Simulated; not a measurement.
# Mg2ZnS3: a closer look at a trial structure

Aim: for this structure of Mg2ZnS3, compute bands, density of states and charges, tighten the relaxation, compute its phonons and get its elastic tensor.

Computed with an electronic-structure code (DFT PBE, scalar-relativistic, plane waves, PAW, unless a step's input says otherwise).

1 further run of the same task is left out (set aside as unsound or not needed).

## 1. The starting structure

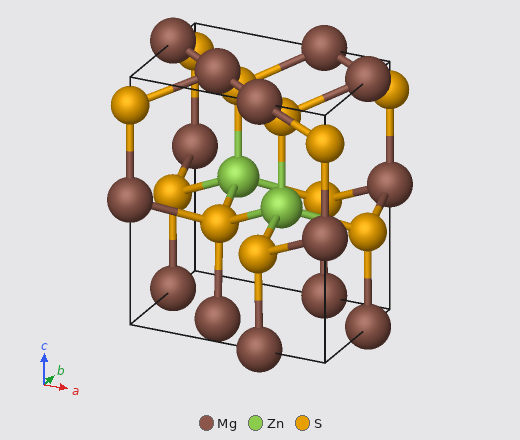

The starting structure, seen slightly off an axis (magnesium brown, zinc green, sulfur amber). Atoms on the faces are drawn again on the opposite ones.

Structure file:

```
CELL_PARAMETERS angstrom
6.89497 0.00000 0.00000
-3.44748 5.97122 0.00000
0.00000 0.00000 6.44911
ATOMIC_POSITIONS crystal
Mg 0.33680 0.33680 0.00278
Mg 0.00000 0.66320 0.00278
Mg 0.66320 0.00000 0.00278
Mg 0.00000 0.00000 0.50421
Zn 0.66667 0.33333 0.50466
Zn 0.33333 0.66667 0.50466
S 0.34424 0.34424 0.38664
S 0.00000 0.65576 0.38664
S 0.65576 0.00000 0.38664
S 0.66667 0.33333 0.87105
S 0.33333 0.66667 0.87105
S 0.00000 0.00000 0.88611
```

It is the end of an earlier relaxation with the same method, from a generated guess; it needn't be the stable form of this composition. At a tolerance of 0.02 Å it has space group P31m (No. 157); it has 22.13 Å³/atom, an uncorrected energy of -1.22 eV/atom over the elements.

## 2. Electronic structure at the relaxed geometry

File input.yaml:

```yaml
crystal:
  lattice:
    - [6.8949669819, 0.0, 0.0]
    - [-3.4474834909, 5.9712165646, 0.0]
    - [0.0, 0.0, 6.4491121396]
  atoms:
    - { symbol: Mg, position: [0.3368003894, 0.3368003894, 0.0027822027] }
    - { symbol: Mg, position: [0.0, 0.6631996106, 0.0027822027] }
    - { symbol: Mg, position: [0.6631996106, 0.0, 0.0027822027] }
    - { symbol: Mg, position: [0.0, 0.0, 0.5042089881] }
    - { symbol: Zn, position: [0.6666666667, 0.3333333333, 0.5046589557] }
    - { symbol: Zn, position: [0.3333333333, 0.6666666667, 0.5046589557] }
    - { symbol: S, position: [0.3442357702, 0.3442357702, 0.3866365918] }
    - { symbol: S, position: [0.0, 0.6557642298, 0.3866365918] }
    - { symbol: S, position: [0.6557642298, 0.0, 0.3866365918] }
    - { symbol: S, position: [0.6666666667, 0.3333333333, 0.8710519733] }
    - { symbol: S, position: [0.3333333333, 0.6666666667, 0.8710519733] }
    - { symbol: S, position: [0.0, 0.0, 0.8861127104] }
basis:
  ecutwfc: 420
kpoints:
  mp_grid: { grid: [6, 6, 4] }
  band_path:
    path:
      - [[0.0, 0.0, 0.0], [0.5, 0.0, 0.0], [0.33333333, 0.33333333, 0.0], [0.0, 0.0, 0.0], [0.0, 0.0, 0.5], [0.5, 0.0, 0.5], [0.33333333, 0.33333333, 0.5], [0.0, 0.0, 0.5]]
      - [[0.5, 0.0, 0.5], [0.5, 0.0, 0.0]]
      - [[0.33333333, 0.33333333, 0.5], [0.33333333, 0.33333333, 0.0], [0.33333333, 0.33333333, -0.5]]
    npoints: 10
hamiltonian:
  xc: pbe
scf:
  occupations: { method: gaussian, width: 0.02 }
  n_extra_bands: 30
output:
  forces: true
  stress: true
  eigenvalues: true
  populations: true
  dos: { projected: true, de: 0.02, nscf_kmesh: { grid: [9, 9, 6] } }
  bader: false
  write_density: true
  write_potential: true
  elf: true
  volumetric_format: npy
```

The run is started by

```bash
$ dft run input.yaml --threads 1 --pin off --max-ram 2560MiB --backend cpu --events-out ev --progress --plain --runs-dir out
```

Log:

```text
Warning: RAYON_NUM_THREADS=1 ignored (pool sized by the plan → 1); use --threads N
scf.n_extra_bands = 30 over 50 filled bands (N_el = 100.0): the run solves 80 bands
Engine: dft, aarch64-unknown-linux-gnu
Pseudopotentials: kind: paw
Pseudopotential: Mg, paw, valence charge 10, recommended cutoff 420 eV (normal), Mg.paw
Pseudopotential: Zn, paw, valence charge 12, recommended cutoff 420 eV (normal), Zn.paw
Pseudopotential: S, paw, valence charge 6, recommended cutoff 420 eV (normal), S.paw
Functional definition: PBE
  parameter kappa = 0.804
  parameter beta = 0.06672455060314922
  exchange = pbe_x(kappa = kappa, mu = beta*pi^2/3)
  correlation = pbe_c(beta = beta)
Crystal: 12 atoms, lattice volume = 265.519 Å³
Basis set: ecut = 420 eV, 5229 PW (Γ), exchange–correlation on 96×96×90 points (8 copies of the dense FFT grid, shifted against one another)
Bands: 80, of which v1, the nominal top of the filled ones, is band 50 counted from 1 (49 counted from 0)
Symmetry: 6 space group operations
Space group: P31m (ITA 157), of the structure as read, at distance tolerance 6.4e-5 Å
k-points: 24 of 144 (time reversal used)
Non-local potential: Mg, projectors of the file, l = 0: 3, l = 1: 2, l = 2: 1
Non-local potential: Zn, projectors of the file, l = 0: 2, l = 1: 2, l = 2: 3, l = 3: 1
Non-local potential: S, projectors of the file, l = 0: 2, l = 1: 2, l = 2: 2
PAW form: soft (Blöchl's): semilocal exchange-correlation on the pseudo side does not see the compensation charge
PAW one-centre angular grid: Mg, 110 points (default); XC on 64 Gauss nodes
PAW one-centre angular grid: Zn, 590 points (default); XC on 64 Gauss nodes
PAW one-centre angular grid: S, 110 points (default); XC on 64 Gauss nodes
Initial density: superposition of atomic densities (neutral atoms: chi_scale 0, normalization atom), corrected by the library's trained network
Initial wavefunctions: pseudopotential atomic-orbital guess
Functional: x = pbe(κ = 0.804, μ = 0.2195149727645171), c = pbe(β = 0.06672455060314922)
SCF iter   1: F=—  HF=-19760.291655 eV  |F-HF|=—  |Δ(HF+E_count)|=         —  Δρ=6.52e-4  dr2=1.83e-3  ethr=1.77e-3  ⟨swp⟩=6.1  Hψ=8561  notcnv=0  defer=315
preconditioner: auto → Resta (q_TF=auto, 2.319 Å⁻¹)  ε∞=3.3  [insulator: Δε(μ)=2.812 eV  Ē_g=12.292 eV  σ=0.020 eV  W_gap=1.00  n_scr=58 (ndim 8)  ℏωp=18.8 eV  f_vac=0.042  D(μ)=0.00/eV (n_scr^D=0)  ε∞_Penn≈3.3]
SCF iter   2: F=—  HF=-19760.289731 eV  |F-HF|=—  |Δ(HF+E_count)|=   1.92e-3  Δρ=3.42e-4  dr2=4.47e-4  ethr=1.83e-6  ⟨swp⟩=2.2  Hψ=3460  notcnv=0  defer=496
SCF iter   3: F=—  HF=-19760.289733 eV  |F-HF|=—  |Δ(HF+E_count)|=   1.81e-6  Δρ=1.42e-4  dr2=9.08e-5  ethr=4.47e-7  ⟨swp⟩=2.0  Hψ=2469  notcnv=0  defer=496
SCF iter   4: F=—  HF=-19760.289656 eV  |F-HF|=—  |Δ(HF+E_count)|=   7.67e-5  Δρ=6.88e-5  dr2=1.77e-5  ethr=9.08e-8  ⟨swp⟩=2.0  Hψ=2109  notcnv=0  defer=496
SCF iter   5: F=—  HF=-19760.289665 eV  |F-HF|=—  |Δ(HF+E_count)|=   9.08e-6  Δρ=5.94e-5  dr2=6.83e-6  ethr=1.77e-8  ⟨swp⟩=2.0  Hψ=2025  notcnv=0  defer=496
SCF iter   6: F=—  HF=-19760.289665 eV  |F-HF|=—  |Δ(HF+E_count)|=   2.06e-7  Δρ=1.16e-5  dr2=4.06e-7  ethr=6.83e-9  ⟨swp⟩=2.0  Hψ=2025  notcnv=0  defer=496
SCF iter   7: F=-19760.289665 eV  HF=-19760.289665 eV  |F-HF|=2.14e-8  |Δ(HF+E_count)|=   6.32e-7  Δρ=2.86e-6  dr2=2.97e-8  ethr=1.00e-10  ⟨swp⟩=17.5  Hψ=15494  notcnv=0
SCF 1 converged in 7 iterations: F = -19760.289665 eV  dr2 = 2.97e-8
NSCF: frozen V_eff on 103 k-points
NSCF: frozen V_eff on 62 k-points
SCF converged after 7 iterations
Free energy (F): -19760.289665 eV
Harris-Foulkes:  -19760.289665 eV  (|F-HF|=2.14e-8)
Internal energy: -19760.289665 eV  (E = F + TS)
E sigma→0 (E₀):  -19760.289665 eV
Fermi energy:    5.211498 eV
--- Per-component energies (eV) ---
  E_band       = -1495.427635
  E_kinetic    = 1210.470250
  E_local      = -11796.252838  (includes V_loc(G=0)·N_el)
  E_nonlocal   = 1781.178408
  E_hartree    = 4515.007551
  E_xc         = -975.623935
  E_vxc        = -781.422236  (∫ρ·V_xc dr)
  E_paw        = -8429.776942  (= ΣΔE_a)
  E_vpaw       = -939.420623  (= ΣTr[D̂ρ^β])
  E_aug_tail   = -0.000727  (compensation charges beyond the density's cutoff)
  E_ewald      = -6065.291432
  E_smearing   = -0.000000  (= −TS)
  E_closure    = -0.000000  (closes the sum)
  Σ components = -19760.289665   (vs F -19760.289665, Δ=0.00e0)
--- Forces (eV/Å), atoms counted from 1 ---
  atom   1  Mg    -0.00071706    -0.00124198    -0.00279079
  atom   2  Mg    -0.00071706     0.00124198    -0.00279079
  atom   3  Mg     0.00143412    -0.00000000    -0.00279079
  atom   4  Mg     0.00000000     0.00000000    -0.00402923
  atom   5  Zn    -0.00000000    -0.00000000    -0.00137147
  atom   6  Zn     0.00000000     0.00000000    -0.00137147
  atom   7  S      0.00054012     0.00093552     0.00192879
  atom   8  S      0.00054012    -0.00093552     0.00192879
  atom   9  S     -0.00108024     0.00000000     0.00192879
  atom  10  S     -0.00000000     0.00000000     0.00205717
  atom  11  S     -0.00000000    -0.00000000     0.00205717
  atom  12  S      0.00000000    -0.00000000     0.00523303
  max |Σ_I F_I| component: 1.08e-5 eV/Å
--- Stress (GPa, compression-positive) ---
        0.012739       0.000000       0.000000
        0.000000       0.012739       0.000000
        0.000000       0.000000       0.003344
  P = ⅓ Tr σ = 0.0096 GPa (0.096 kbar)
--- Band table (eV; the first three rows and the last of 24) ---
  k-point 0: bands = ["-70.4689", "-70.2622", "-70.2622", "-70.2622", "-37.2268", "-37.2226", "-37.2226", "-37.0189", "-37.0188", "-37.0185", "-37.0185", "-37.0177", "-37.0177", "-37.0175", "-37.0166", "-37.0166", "-8.0489", "-7.2626", "-7.1917", "-7.1917", "-7.0948", "-6.9834", "-1.7088", "-1.7088", "-1.5400", "-1.5307", "-1.5032", "-1.5032", "-1.4684", "-1.4684", "-1.3422", "-1.3422", "-0.0568", "0.0070", "1.0277", "1.0277", "1.0901", "1.3825", "1.3825", "2.1332", "2.2227", "2.2586", "2.2586", "2.3592", "2.3592", "3.1793", "3.1793", "3.8021", "3.8021", "3.8042", "6.6188", "8.0868", "8.4938", "8.4938", "9.9905", "10.3674", "10.8324", "10.8324", "11.1111", "11.1111", "11.1828", "11.1828", "11.3688", "11.5885", "11.6290", "11.6290", "11.7158", "12.0552", "12.0552", "12.8632", "13.1762", "13.1762", "13.4035", "13.5874", "13.5874", "13.7830", "13.7830", "13.8696", "14.8343", "15.0032"]
  k-point 1: bands = ["-70.4689", "-70.2622", "-70.2622", "-70.2622", "-37.2268", "-37.2226", "-37.2226", "-37.0189", "-37.0188", "-37.0185", "-37.0185", "-37.0177", "-37.0177", "-37.0175", "-37.0166", "-37.0166", "-7.9597", "-7.3820", "-7.1888", "-7.1888", "-7.0881", "-6.9783", "-1.7104", "-1.7104", "-1.6046", "-1.5485", "-1.5075", "-1.5075", "-1.4733", "-1.4733", "-1.3377", "-1.3377", "-0.2124", "0.2769", "0.9190", "1.0588", "1.0588", "1.1999", "1.1999", "2.0926", "2.0926", "2.5877", "2.6108", "2.7336", "2.7336", "3.0902", "3.2383", "3.2383", "3.7380", "3.7380", "7.2423", "8.3234", "8.9947", "8.9947", "9.2253", "9.7741", "10.1166", "10.1166", "10.8037", "10.8037", "10.9374", "11.0614", "11.0614", "11.3583", "11.3877", "11.7519", "11.7519", "12.0594", "12.0594", "12.2160", "13.2495", "13.2495", "13.8567", "13.8567", "14.1477", "14.1477", "14.3477", "14.3477", "14.4819", "14.5908"]
  k-point 2: bands = ["-70.4689", "-70.2622", "-70.2622", "-70.2622", "-37.2268", "-37.2226", "-37.2226", "-37.0189", "-37.0188", "-37.0185", "-37.0185", "-37.0177", "-37.0177", "-37.0175", "-37.0166", "-37.0166", "-7.8034", "-7.5675", "-7.1858", "-7.1858", "-7.0814", "-6.9736", "-1.7120", "-1.7120", "-1.6619", "-1.5584", "-1.5117", "-1.5117", "-1.4780", "-1.4780", "-1.3335", "-1.3335", "-0.3823", "0.4220", "0.8907", "0.8907", "1.3497", "1.4385", "1.4385", "1.7608", "1.7608", "1.9994", "3.0361", "3.0719", "3.0719", "3.0916", "3.3171", "3.3171", "3.6540", "3.6540", "7.6981", "8.5093", "8.6971", "9.2318", "9.4947", "9.4947", "9.8941", "9.8941", "10.4654", "10.4654", "10.6778", "10.9358", "10.9358", "11.2797", "11.3471", "11.4119", "11.4568", "11.4568", "12.2068", "12.2068", "12.9895", "12.9895", "13.4035", "13.4035", "14.2218", "14.2218", "14.5269", "14.5351", "14.9955", "14.9955"]
  k-point 23: bands = ["-70.4689", "-70.2622", "-70.2622", "-70.2622", "-37.2268", "-37.2226", "-37.2226", "-37.0188", "-37.0187", "-37.0187", "-37.0181", "-37.0181", "-37.0175", "-37.0172", "-37.0168", "-37.0168", "-7.5469", "-7.5469", "-7.4095", "-7.1529", "-7.1529", "-7.0543", "-1.6777", "-1.6572", "-1.6572", "-1.5958", "-1.5462", "-1.5462", "-1.4724", "-1.4724", "-1.4421", "-1.4114", "0.2126", "0.2126", "0.9478", "1.0901", "1.0901", "1.3531", "1.8603", "1.8603", "1.9511", "2.6173", "2.6601", "2.6601", "3.1771", "3.2249", "3.2249", "3.2715", "3.2715", "3.3214", "7.7241", "7.7241", "8.3018", "8.9054", "8.9054", "9.1256", "10.1166", "10.1166", "10.3598", "10.5045", "10.5045", "10.6712", "11.6956", "11.7432", "11.7432", "12.0240", "12.0240", "12.1562", "12.4170", "12.4170", "12.6620", "13.6185", "13.6972", "13.6972", "13.8334", "13.8334", "14.1561", "14.5854", "14.5854", "14.6373"]
--- Löwdin populations: 12 sites ---
  site symbol       q [e]
     0     Mg      8.5809
     1     Mg      8.5809
     2     Mg      8.5809
     3     Mg      8.5820
     4     Zn     10.7330
     5     Zn     10.7330
     6      S      7.1843
     7      S      7.1843
     8      S      7.1843
     9      S      7.2472
    10      S      7.2472
    11      S      7.3023
  spilling = 0.008598 (of n_electrons = 100.000000)
```

Run time: 5.9 min. Hardware: 1 thread of Arm Neoverse V1, shared host; peak memory 1.3 GiB.

Site by site:

| atom | Löwdin electrons |
| --- | --- |
| Mg1 | 8.58 |
| Mg2 | 8.58 |
| Mg3 | 8.58 |
| Mg4 | 8.58 |
| Zn5 | 10.73 |
| Zn6 | 10.73 |
| S7 | 7.18 |
| S8 | 7.18 |
| S9 | 7.18 |
| S10 | 7.25 |
| S11 | 7.25 |
| S12 | 7.30 |

The Löwdin counts miss 0.86 of the 100 electrons, which the atomic orbitals do not span, so they are no charges.

bands.tsv at the labelled points (eV, zero at the valence-band top; the bands nearest the gap):

```
point  band 47  band 48  band 49  band 50  band 51  band 52  band 53  band 54
    Γ    -0.62     0.00     0.00     0.00     2.81     4.28     4.69     4.69
    M    -0.53    -0.50    -0.46    -0.37     4.24     4.70     5.08     5.12
    K    -0.56    -0.43    -0.43    -0.34     4.26     4.26     4.90     5.18
    Γ    -0.62     0.00     0.00     0.00     2.81     4.28     4.69     4.69
    A    -0.49    -0.49    -0.15    -0.15     3.89     4.71     4.89     5.43
    L    -0.88    -0.87    -0.79    -0.70     4.01     4.51     4.86     5.14
    H    -0.88    -0.77    -0.77    -0.67     4.17     4.17     4.73     4.86
    A    -0.49    -0.49    -0.15    -0.15     3.89     4.71     4.89     5.43
    L    -0.88    -0.87    -0.79    -0.70     4.01     4.51     4.86     5.14
    M    -0.53    -0.50    -0.46    -0.37     4.24     4.70     5.08     5.12
    H    -0.88    -0.77    -0.77    -0.67     4.17     4.17     4.73     4.86
    K    -0.56    -0.43    -0.43    -0.34     4.26     4.26     4.90     5.18
   H2    -0.88    -0.77    -0.77    -0.67     4.17     4.17     4.73     4.86
```

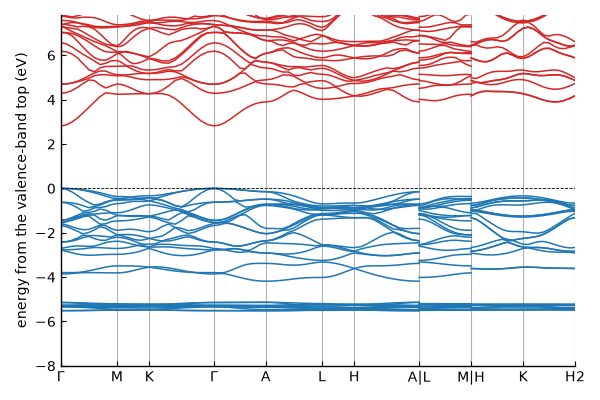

Bands along the path; filled bands blue, empty bands red. Deeper bands lie below the window drawn.

Counts of states by energy window (eV from the valence-band top), total and by projection:

```
from  to  total  Mg 3s  Zn 3d   S 3p
  -5  -4   0.37   0.00   0.01   0.24
  -4  -3   4.84   0.34   0.15   3.38
  -3  -2   7.85   0.86   0.21   6.38
  -2  -1  11.03   0.22   0.25  10.10
  -1   0  11.89   0.05   0.36  11.15
   0   1   0.02   0.00   0.00   0.02
   1   2   0.00   0.00   0.00   0.00
   2   3   0.00   0.00   0.00   0.00
   3   4   0.52   0.09   0.00   0.08
   4   5   5.58   0.74   0.00   0.70
   5   6   7.28   1.31   0.00   0.66
   6   7   8.92   1.29   0.01   0.68
   7   8   9.77   0.73   0.00   0.45
```

Below -5 eV lie 64 or so more states.

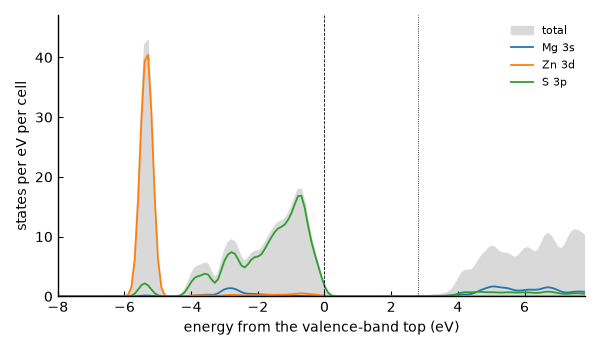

Total and projected density of states, smoothed over about 0.40 eV. The dotted line marks the lowest empty level found on the path.

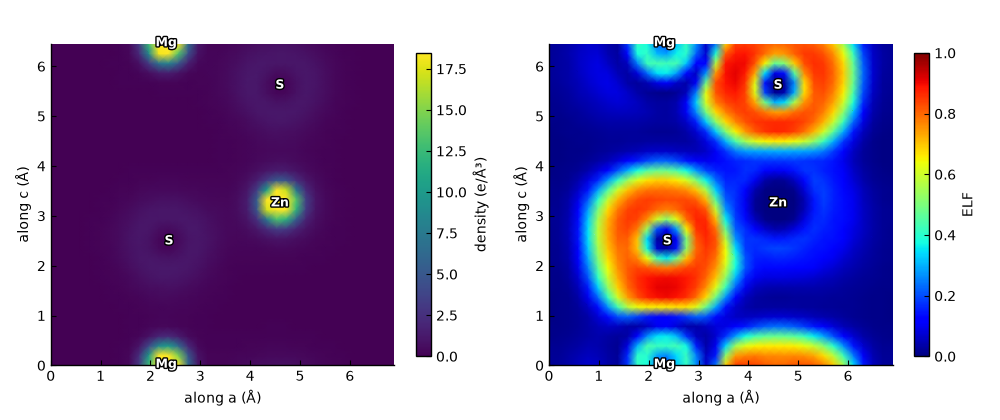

Density (left) and ELF (right) in a lattice plane of the grid's cell (edges 6.89 and 6.45 Å, at 0.333 of the third edge), which holds Mg and Zn and S. Only atoms in the plane are labelled; the density scale stops at 18.47 e/Å³. Both are smooth fields of the valence electrons: close to the nuclei they are not physical.

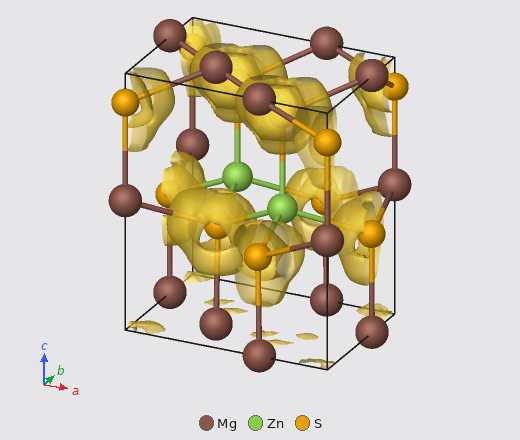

Surface of ELF = 0.83, drawn in one cell.

Maxima of ELF outside the ion cores: 0.92 on the S–Mg line, 0.8 Å from S; 0.89 on the S–Zn line, 0.8 Å from S; 0.89 in the shell around S, 0.8 Å from S.

[end of part 1 of 4]
